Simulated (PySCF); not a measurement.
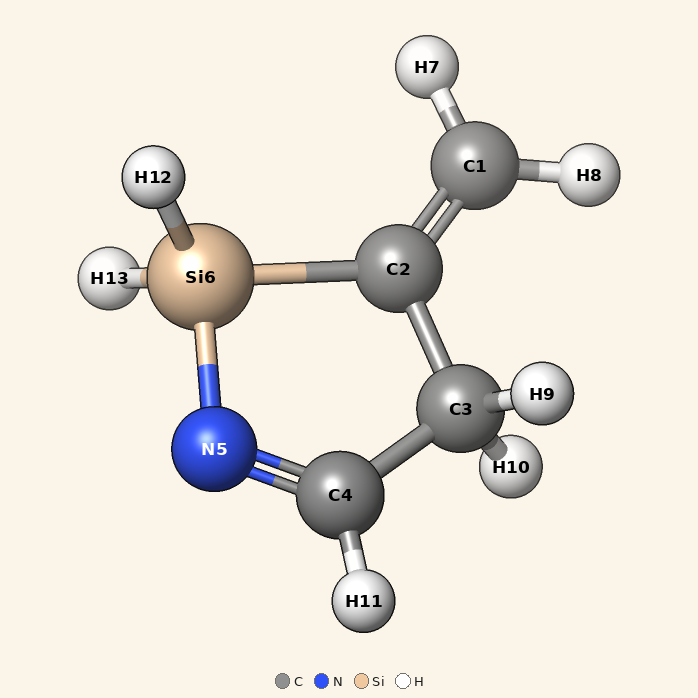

The computed structure is the end point of a GFN2-xTB optimisation. No frequency run is at hand to confirm it as a minimum. Properties computed with B3LYP/pcJ-1 indirect spin-spin coupling, non-relativistic, gas phase (PySCF 2.14.0). Isotopes: 13C, 1H, 15N, 29Si.

Give the spin–spin coupling constants of these pairs, with the number of bonds between them: C4/N5, N5/Si6, Si6/H12, C1/Si6, N5/H11, N5/H13, N5/H10, N5/H9, Si6/H8, Si6/H7.

```
    pair  bonds apart  J (Hz)
  C4, N5            1    −4.4
 N5, Si6            1    −8.6
Si6, H12            1  −238.2
 C1, Si6            2    −6.8
 N5, H11            2   −12.7
 N5, H13            2    −4.6
 N5, H10            3    −2.1
  N5, H9            3    −2.1
 Si6, H8            3   −14.8
 Si6, H7            3    −7.8
```

The geometry is semi-empirical. Around Si such bond lengths and angles can be off by a tenth of an ångström or more and by several degrees, and values that hang on the shape move with them.

Timing: the B3LYP/pcJ-1 indirect spin-spin coupling run behind this (13 atoms in its input) needed 45 s (wall time) on one thread of Arm Neoverse V2, with a peak memory of 0.91 GiB. The host was shared, so the time is rough.
